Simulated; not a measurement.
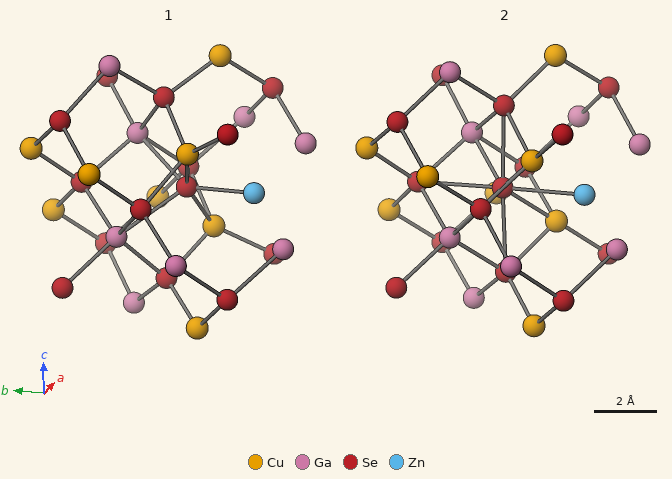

Two geometries of a defect cell of composition Cu16Ga16Se32Zn (cell charge +2), drawn at one scale. One is the start of a relaxation, the other its converged end. Style: ball-and-stick. Shown: the atoms within 5.8 Å of the atom that moves most (axes of the cell of the calculation, reduced to other axes (origin shifted)), from a free direction. Lengths and directions refer to the drawn axes.

All numbers below come from DFT, PBEsol, PAW, plane waves. Settings: plane-wave cutoff 420 eV; k-point mesh 1 × 1 × 1; mesh shifted by (0.25, 0.25, 0.25); collinear spin; atoms relaxed in a fixed cell; force threshold 0.03 eV/Å; at most 80 steps.

Which of the two is the end point?

Answer. Structure 1 is the relaxed one. The atom that moves furthest is a Se atom (0.66 Å roughly along −b). Largest moves by element: Se 0.66 Å, Cu 0.48 Å, Ga 0.27 Å, Zn 0.22 Å. The lattice vectors keep their values. Near-neighbour distances that change, for instance: Cu–Zn 2.351 → 3.021 Å, Se–Se 2.840 → 3.499 Å, Se–Zn 2.751 → 2.304 Å, Cu–Zn 2.405 → 2.844 Å. Bond angles that change, for instance: Cu–Se–Cu 108.8° → 155.7°, Se–Cu–Se 177.8° → 144.5°, Se–Cu–Se 178.6° → 146.1°. The energy falls by 2.815 eV per cell of the calculation in 8 geometry steps. Largest force component: 3.6 eV/Å at the start, 0.013 eV/Å at the end. The program noted that the starting moments weren't kept.

Limits of the set-up: the cell is charged, on a uniform background, and energies carry no finite-size correction.

The PBEsol relaxation behind this (65 atoms in its input) needed 17 s (wall time) on one NVIDIA GB200 GPU, with 8 threads of Arm Neoverse V2. Launch command: `dft run in.yaml --threads 8 --pin off --max-ram 118750MiB --runs-dir r --events-out ev --progress --plain --backend cuda --devices 0, --max-vram 170GiB`. The host was shared, and the program was a development build.
